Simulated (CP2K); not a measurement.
# NEXAFS of oxazole from linear-response TDDFT

Where do the core excitations of oxazole lie (O K and N K edges), and which settings decide that?

Program: CP2K 2026.2. Level of theory: linear-response TDDFT with core-valence separation, all-electron GAPW. Results are calculated unless marked as measured.

### 1. Set-up

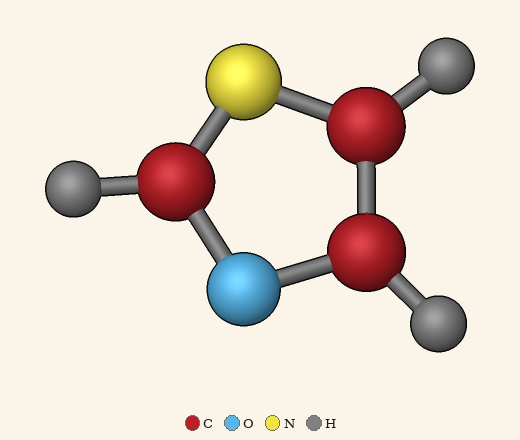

Start, viewed tilted; carbon red, oxygen blue, nitrogen yellow, hydrogen grey.

Bond lengths: C1–C2 1.372 Å, C2–O3 1.363 Å, O3–C4 1.362 Å, C1–N5 1.372 Å, C4–N5 1.314 Å, C1–H6 1.081 Å, C2–H7 1.080 Å, C4–H8 1.081 Å. Angles: C1–C2–O3 107.9°, C1–C2–H7 135.4°, O3–C2–H7 116.7°, C2–C1–N5 109.9°, C2–C1–H6 128.3°, N5–C1–H6 121.8°, C2–O3–C4 103.7°, O3–C4–N5 115.1°, O3–C4–H8 116.6°, N5–C4–H8 128.3°, C1–N5–C4 103.4°.

### 2. Geometry

The start structure is a rough guess, built from the bonding pattern.

File run.inp:

```
&GLOBAL
  PROJECT mol
  RUN_TYPE GEO_OPT
  PRINT_LEVEL LOW
&END GLOBAL
&MOTION
  &GEO_OPT
    OPTIMIZER BFGS
    MAX_ITER 60
    MAX_FORCE 6.0E-4
    MAX_DR 6.0E-3
    RMS_DR 3.0E-3
  &END GEO_OPT
&END MOTION
&FORCE_EVAL
  &DFT
    BASIS_SET_FILE_NAME BASIS_MOLOPT_UZH
    POTENTIAL_FILE_NAME POTENTIAL_UZH
    CHARGE 0
    &MGRID
      CUTOFF 320
      REL_CUTOFF 40
    &END MGRID
    &SCF
      EPS_SCF 1.0E-6
      MAX_SCF 60
    &END SCF
    &XC
      &XC_FUNCTIONAL PBE
      &END XC_FUNCTIONAL
    &END XC
  &END DFT
  &SUBSYS
    &CELL
      ABC 12 12 12
      PERIODIC XYZ
    &END CELL
    &TOPOLOGY
      &CENTER_COORDINATES
      &END CENTER_COORDINATES
    &END TOPOLOGY
    &COORD
      C    -0.832600   -0.545700    0.252900
      C    -0.672400    0.744500   -0.186600
      O     0.659500    0.961600   -0.374900
      C     1.231400   -0.226200   -0.033300
      N     0.389900   -1.160600    0.348600
      H    -1.750500   -1.059200    0.502700
      H    -1.333400    1.570700   -0.401200
      H     2.308000   -0.285100   -0.108200
    &END COORD
    &KIND C
      BASIS_SET TZV2P-MOLOPT-PBE-GTH-q4
      POTENTIAL GTH-PBE-q4
    &END KIND
    &KIND O
      BASIS_SET TZV2P-MOLOPT-PBE-GTH-q6
      POTENTIAL GTH-PBE-q6
    &END KIND
    &KIND N
      BASIS_SET TZV2P-MOLOPT-PBE-GTH-q5
      POTENTIAL GTH-PBE-q5
    &END KIND
    &KIND H
      BASIS_SET TZV2P-MOLOPT-PBE-GTH-q1
      POTENTIAL GTH-PBE-q1
    &END KIND
  &END SUBSYS
&END FORCE_EVAL
```

Run with:

```sh
> OMP_NUM_THREADS=2 cp2k.psmp -i run.inp -o run.out
```

Numbers of over 12 decimals in the logs are rounded to 6 here.

Output:

```text
 [... set-up and first SCF ...]
    17 DIIS/Diag.  0.45E-06    0.9     0.00000038       -44.7823283808 -1.79E-12
  *** SCF run converged in    17 steps ***
  Electronic density on regular grids:        -25.9999999866        0.0000000134
  Core density on regular grids:               25.9999999985       -0.0000000015
  Total charge density on r-space grids:        0.0000000118
  Total charge density g-space grids:           0.0000000118
  Overlap energy of the core charge distribution:               1.81974e-06
[...]
Total charge density on r-space grids:        0.0000000344
  Total charge density g-space grids:           0.0000000344
  Overlap energy of the core charge distribution:               1.87114e-06
  Self energy of the core charge distribution:               -110.603239
  Core Hamiltonian energy:                                     33.040458
  Hartree energy:                                              45.045932
  Exchange-correlation energy:                                -12.266740
  Total energy:                                               -44.783586
 ENERGY| Total FORCE_EVAL ( QS ) energy [hartree]            -44.783586
```

The job ended after 2.3 min (2 threads of Arm Neoverse V2, shared host; peak memory 0.99 GiB).

The optimisation converged. Bond lengths (Å): C1–C2 1.361, C1–N5 1.396, C2–O3 1.381, O3–C4 1.374, C4–N5 1.301, C–H 1.082 to 1.084.

### 3. O K edge, PBEh(45%), aug-cc-pVDZ

One atom of each bonding pattern is excited: O3 (bonded to 2 C).

File run.inp:

```
&GLOBAL
  PROJECT mol
  RUN_TYPE ENERGY
  PRINT_LEVEL LOW
&END GLOBAL
&FORCE_EVAL
  &DFT
    BASIS_SET_FILE_NAME EMSL_BASIS_SETS
    POTENTIAL_FILE_NAME POTENTIAL
    AUTO_BASIS RI_XAS MEDIUM
    CHARGE 0
    &MGRID
      CUTOFF 300
      REL_CUTOFF 50
      NGRIDS 5
    &END MGRID
    &QS
      METHOD GAPW
    &END QS
    &POISSON
      PERIODIC NONE
      PSOLVER WAVELET
    &END POISSON
    &SCF
      SCF_GUESS ATOMIC
      EPS_SCF 1.0E-07
      MAX_SCF 60
    &END SCF
    &XC
      &XC_FUNCTIONAL
        &HYB_GGA_XC_PBEH
          _BETA 0.45
        &END HYB_GGA_XC_PBEH
      &END XC_FUNCTIONAL
      &HF
        FRACTION 0.45
        &MEMORY
          MAX_MEMORY 3000
        &END MEMORY
      &END HF
    &END XC
    &XAS_TDP
      &DONOR_STATES
        DEFINE_EXCITED BY_INDEX
        ATOM_LIST 3
        STATE_TYPES 1s
        N_SEARCH 5
        LOCALIZE
      &END DONOR_STATES
      TAMM_DANCOFF T
      N_EXCITED 30
      GRID O 150 200
      &KERNEL
        RI_REGION 3
        &XC_FUNCTIONAL
          &HYB_GGA_XC_PBEH
            _BETA 0.45
          &END HYB_GGA_XC_PBEH
        &END XC_FUNCTIONAL
        &EXACT_EXCHANGE
          FRACTION 0.45
        &END EXACT_EXCHANGE
      &END KERNEL
    &END XAS_TDP
    &LOCALIZE
    &END LOCALIZE
  &END DFT
  &SUBSYS
    &CELL
      ABC 13 13 13
      PERIODIC NONE
    &END CELL
    &TOPOLOGY
      &CENTER_COORDINATES
      &END CENTER_COORDINATES
    &END TOPOLOGY
    &COORD
      C    -0.846753   -0.537654    0.243075
      C    -0.682787    0.744252   -0.183292
      O     0.668034    0.965429   -0.365948
      C     1.242127   -0.235826   -0.025961
      N     0.400520   -1.157495    0.340888
      H    -1.764090   -1.062099    0.486293
      H    -1.339662    1.577327   -0.396980
      H     2.322610   -0.293934   -0.098075
    &END COORD
    &KIND C
      BASIS_SET aug-cc-pVDZ
      POTENTIAL ALL
    &END KIND
    &KIND O
      BASIS_SET aug-cc-pVDZ
      POTENTIAL ALL
    &END KIND
    &KIND N
      BASIS_SET aug-cc-pVDZ
      POTENTIAL ALL
    &END KIND
    &KIND H
      BASIS_SET aug-cc-pVDZ
      POTENTIAL ALL
    &END KIND
  &END SUBSYS
&END FORCE_EVAL
```

Output:

```text
[banner, memory and clock lines left out]
 [... set-up lines ...]
 [... banner ...]
 TOTAL NUMBERS AND MAXIMUM NUMBERS
  Total number of            - Atomic kinds:                                   4
                             - Atoms:                                          8
                             - Shell sets:                                    55
                             - Shells:                                        60
                             - Primitive Cartesian functions:                106
                             - Cartesian basis functions:                    152
                             - Spherical basis functions:                    142
  Maximum angular momentum of the orbital basis functions:                     2
 SCF PARAMETERS         Density guess:                                    ATOMIC
                        max_scf:                                              60
                        max_scf_history:                                       0
                        max_diis:                                              4
                        eps_scf:                                        1.00E-07
                        eps_scf_history:                                0.00E+00
                        eps_diis:                                       1.00E-01
                        eps_eigval:                                     1.00E-05
                        level_shift [a.u.]:                             0.000000
                        Mixing method:                           DIRECT_P_MIXING
                        No outer SCF
 Extrapolation method: initial_guess
 Number of electrons:                                                         36
 Number of occupied orbitals:                                                 18
 Number of molecular orbitals:                                                18
 Number of orbital functions:                                                142
 Number of independent orbital functions:                                    142
 SCF WAVEFUNCTION OPTIMIZATION
  Step     Update method      Time    Convergence         Total energy    Change
     1 P_Mix/Diag. 0.40E+00    8.6     0.36580124      -247.3084952946 -2.47E+02
     2 P_Mix/Diag. 0.40E+00    2.6     0.21367751      -246.5449120244  7.64E-01
     3 P_Mix/Diag. 0.40E+00    2.5     0.13624623      -246.1962485342  3.49E-01
     4 P_Mix/Diag. 0.40E+00    2.5     0.09044888      -246.0280616016  1.68E-01
     5 DIIS/Diag.  0.82E-02    2.4     0.07955709      -245.9423827397  8.57E-02
     6 DIIS/Diag.  0.57E-02    2.4     0.01073703      -245.8363853905  1.06E-01
     7 DIIS/Diag.  0.14E-01    2.3     0.01742968      -245.8360421380  3.43E-04
     8 DIIS/Diag.  0.11E-02    2.2     0.00253222      -245.8364616823 -4.20E-04
     9 DIIS/Diag.  0.44E-03    2.2     0.00062971      -245.8364648361 -3.15E-06
    10 DIIS/Diag.  0.94E-04    2.2     0.00003613      -245.8364650792 -2.43E-07
    11 DIIS/Diag.  0.49E-04    2.2     0.00003093      -245.8364650891 -9.96E-09
    12 DIIS/Diag.  0.25E-04    2.2     0.00000992      -245.8364650907 -1.52E-09
    13 DIIS/Diag.  0.66E-05    2.2     0.00000567      -245.8364650911 -4.12E-10
    14 DIIS/Diag.  0.39E-05    2.3     0.00000180      -245.8364650911 -5.80E-11
    15 DIIS/Diag.  0.22E-05    2.2     0.00000095      -245.8364650911 -7.11E-12
    16 DIIS/Diag.  0.78E-06    2.2     0.00000028      -245.8364650911 -3.30E-12
    17 DIIS/Diag.  0.43E-06    2.2     0.00000021      -245.8364650911 -3.98E-13
    18 DIIS/Diag.  0.14E-06    2.2     0.00000006      -245.8364650911 -8.53E-14
  *** SCF run converged in    18 steps ***
  Electronic density on regular grids:        -26.6985726927        9.3014273073
  Core density on regular grids:               36.0000000000       -0.0000000000
  Hard and soft densities (Lebedev):         -173.4368312734     -164.1354035999
  Total Rho_soft + Rho1_hard - Rho1_soft      -36.0000003663
  Total charge density (r-space):              -0.0000003663
  Total Rho_soft + Rho0_soft (g-space):        -0.0000004228
  Overlap energy of the core charge distribution:               6.82628e-06
  Self energy of the core charge distribution:               -212.279359
  Core Hamiltonian energy:                                    -34.604924
  Hartree energy:                                              75.095773
  Exchange-correlation energy:                                 -7.507560
  Hartree-Fock Exchange energy:                               -14.118464
  GAPW| Exc from hard and soft atomic rho1:                   -10.934792
  GAPW| local Eh = 1 center integrals:                        -41.487145
  Total energy:                                              -245.836465
  !===========================================================================!
  !                              XAS TDP                                      !
  !    Starting TDDFPT driven X-rays absorption spectroscopy calculations     !
  !===========================================================================!
  # Create and initialize the XAS_TDP environment
 LOCALIZE| The spread relative to a set of orbitals is computed
 LOCALIZE| Orbitals to be localized: Those with index between          1 and        5
 LOCALIZE| Spread defined by the Berry phase operator
 LOCALIZE| Optimal unitary transformation generated by Jacobi algorithm
  XAS_TDP| Reference calculation: Restricted Closed-Shell Kohn-Sham
  XAS_TDP| Tamm-Dancoff Approximation (TDA): On
  XAS_TDP| Transition Dipole Representation: VELOCITY
  XAS_TDP| EPS_PGF_XAS: 1.0E-05 (= EPS_PGF_ORB)
  XAS_TDP| EPS_FILTER: 1.0E-10
  XAS_TDP| Radial Grid(s) Info: Kind,  na,  nr
                                   O, 150, 200
  XAS_TDP| RI Region's Radius:  3.00 Ang
  XAS_TDP| XC Kernel Functional(s) used for the kernel:
 [... set-up lines ...]
  XAS_TDP| Exact Exchange Kernel: Yes
  EXACT_EXCHANGE| Scale: 0.450
  EXACT_EXCHANGE| Potential : Coulomb
  EXACT_EXCHANGE| EPS_SCREENING: 1.0E-08
  XAS_TDP| Overlap matrix occupation:  1.00
  # Localizing core orbitals for better identification
    Spread Functional     sum_in -w_i ln(|z_in|^2)    sum_in w_i(1-|z_in|^2)
                          sum_in w_i(1-|z_in|^2)/n
    Initial Spread (Berry) :                 0.4226657687        0.4222566025
                                             0.0844513205
    Localization by iterative Jacobi rotation
    Localization  for spin   1 converged in      2 iterations
    Spread Functional     sum_in -w_i ln(|z_in|^2)    sum_in w_i(1-|z_in|^2)
                          sum_in w_i(1-|z_in|^2)/n
    Total Spread (Berry) :                   0.4196370581        0.4192345044
                                             0.0838469009
  # Diagonalize localized MOs wrt the KS matrix in the subspace of each excited
    atom for better donor state identification.
  # Assign the relevant subset of the    5  lowest energy MOs to excited atoms
                    Associated    Associated        Distance to   MO spread (Ang^2)
  Spin  MO index    atom index     atom kind    MO center (Ang)   -w_i ln(|z_ij|^2)
     1         1             3             O          1.185E-04           1.498E-02
  # Integrating the xc kernel on the atomic grids ...
      Excited atom, natoms in RI_REGION:
                 3                    7
  # Computing the RI 3-center Coulomb integrals ...
  # Computing the RI 3-center Exchange integrals for batch    1(/   1) of 1 atoms of kind: O
  # Start of calculations for donor state of type 1s for atom   3 of kind O
    The following localized MO(s) have been associated with the donor state(s)
    based on the overlap with the components of a minimal STO basis:
                                             Spin   MO index     overlap(sum)
                                                1          1          0.99614
    The next best overlap for spin 1 is 0.00000 for MO with index    1
    Mulliken population analysis retricted to the associated MO(s) yields:
                                                  Spin  MO index     charge
                                                     1         1      0.996
    Calculations done:
    First singlet XAS excitation energy (eV):                530.670618
  !===========================================================================!
  !     End of TDDFPT driven X-rays absorption spectroscopy calculations      !
  !===========================================================================!
 ENERGY| Total FORCE_EVAL ( QS ) energy [hartree]           -245.836465
```

The job ended after 53 s (2 threads; peak memory 1.5 GiB; 86 s of CPU time).

142 basis functions. The leading line of an atom is its first one with 35 % of the strongest within 2.5 eV of its lowest line over the strength cut. The first lines with a strength over 0.0015, states within 0.01 eV together:

```
              atom  energy (eV)  states  strength, one atom
O3 (bonded to 2 C)       530.67       1              0.0294
                         534.25       2              0.0158
                         534.50       1              0.0067
                         534.88       1              0.0331
                         534.90       1              0.0024
                         536.21       1              0.0062
                         536.53       1              0.0134
```

On this uncorrected scale the thresholds (GW2X ionisation energy less its shift, from the run below) lie at O3 535.5 eV; lines above them are discretised continuum.

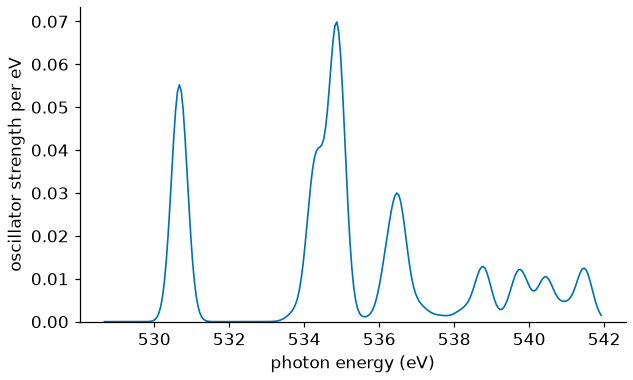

The O K spectrum of all atoms, Gaussian full width 0.5 eV.

### 4. GW2X correction, O K edge

Changed: GW2X switched on. The orbitals of the earlier run with this functional and basis are copied in, so most of the SCF is skipped.

Changes to run.inp since step 3:

```diff
@@ -24,3 +24,3 @@
     &SCF
-      SCF_GUESS ATOMIC
+      SCF_GUESS RESTART
       EPS_SCF 1.0E-07
@@ -63,2 +63,4 @@
       &END KERNEL
+      &GW2X
+      &END GW2X
     &END XAS_TDP
```

Output:

```text
 [... SCF ...]
 Total energy:                                              -245.836465
 [...]
  # Start of calculations for donor state of type 1s for atom   3 of kind O
    The following localized MO(s) have been associated with the donor state(s)
    based on the overlap with the components of a minimal STO basis:
                                             Spin   MO index     overlap(sum)
                                                1          1          0.99614
    The next best overlap for spin 1 is 0.00000 for MO with index    1
    Mulliken population analysis retricted to the associated MO(s) yields:
                                                  Spin  MO index     charge
                                                     1         1      0.996
    - GW2X correction for donor MO with spin  1 and MO index    1:
                             iteration                convergence (eV)
                                     1                       16.957347
                                     2                        4.861231
                                     3                        0.135715
                                     4                        0.000086
      Final GW2X shift for this donor MO (eV):   4.559066
    Calculations done:
    First singlet XAS excitation energy (eV):                535.229683
    Ionization potentials for XPS (GW2X):                    540.050242
  !===========================================================================!
  !     End of TDDFPT driven X-rays absorption spectroscopy calculations      !
  !===========================================================================!
 ENERGY| Total FORCE_EVAL ( QS ) energy [hartree]           -244.650013
```

It took 15 s on 2 threads; peak memory 1.5 GiB; 24 s of CPU time.

The closing ENERGY line (-244.650 Ha) differs from the SCF total energy (-245.836 Ha); it is printed after the GW2X step and isn't used here.

Against PBEh(45%) in aug-cc-pVDZ, the leading line moves by +4.56 eV, to 535.23 eV.

```
atom  GW2X shift (eV)  core ionisation energy (eV)  leading line (eV)  term value (eV)
  O3             4.56                       540.05             535.23             4.82
```

### 5. N K edge, PBEh(45%), aug-cc-pVDZ

One atom of each bonding pattern is excited: N5 (bonded to 2 C).

Changes to run.inp since step 4:

```diff
@@ -44,3 +44,3 @@
         DEFINE_EXCITED BY_INDEX
-        ATOM_LIST 3
+        ATOM_LIST 5
         STATE_TYPES 1s
@@ -51,3 +51,3 @@
       N_EXCITED 30
-      GRID O 150 200
+      GRID N 150 200
       &KERNEL
@@ -63,4 +63,2 @@
       &END KERNEL
-      &GW2X
-      &END GW2X
     &END XAS_TDP
```

Output:

```text
 [... SCF ...]
 Total energy:                                              -245.836465
 [...]
  # Start of calculations for donor state of type 1s for atom   5 of kind N
    The following localized MO(s) have been associated with the donor state(s)
    based on the overlap with the components of a minimal STO basis:
                                             Spin   MO index     overlap(sum)
                                                1          2          0.99307
    The next best overlap for spin 1 is 0.00000 for MO with index    1
    Mulliken population analysis retricted to the associated MO(s) yields:
                                                  Spin  MO index     charge
                                                     1         2      0.993
    Calculations done:
    First singlet XAS excitation energy (eV):                395.607639
  !===========================================================================!
  !     End of TDDFPT driven X-rays absorption spectroscopy calculations      !
  !===========================================================================!
 ENERGY| Total FORCE_EVAL ( QS ) energy [hartree]           -245.836465
```

Wall time 14 s (2 threads); peak memory 1.5 GiB; 22 s of CPU time.

142 basis functions. The leading line of an atom is its first one with 35 % of the strongest within 2.5 eV of its lowest line over the strength cut. The first lines with a strength over 0.0015, states within 0.01 eV together:

```
              atom  energy (eV)  states  strength, one atom
N5 (bonded to 2 C)       395.61       1              0.0503
                         398.59       1              0.0051
                         400.19       1              0.0027
                         400.32       1              0.0036
                         401.10       1              0.0085
                         402.00       1              0.0148
                         402.31       1              0.0044
```

On this uncorrected scale the thresholds (GW2X ionisation energy less its shift, from the run below) lie at N5 400.8 eV; lines above them are discretised continuum.

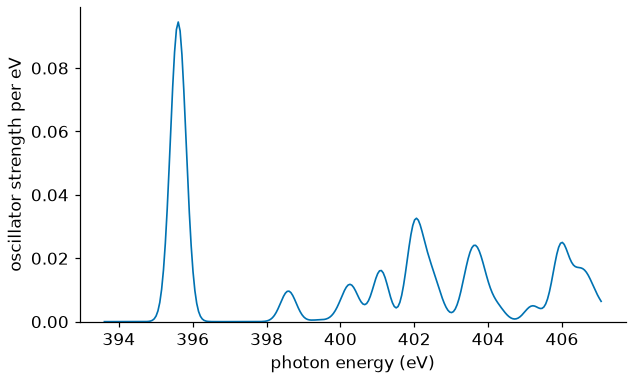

The N K spectrum of all atoms, Gaussian full width 0.5 eV.

(Part 1 of 2 ends here.)

[Banner, clock and machine lines of the logs are left out without a mark of their own.]

[Logs are printed without paths, hosts, clocks, repeated set-up lines and the standing remarks that a program may print on its own settings, such as how far it seeks lower states.]

[Hosts, paths, dates, database ids (printed as entryN), source tags and the programs' standing remarks are cut or masked in the printed files.]
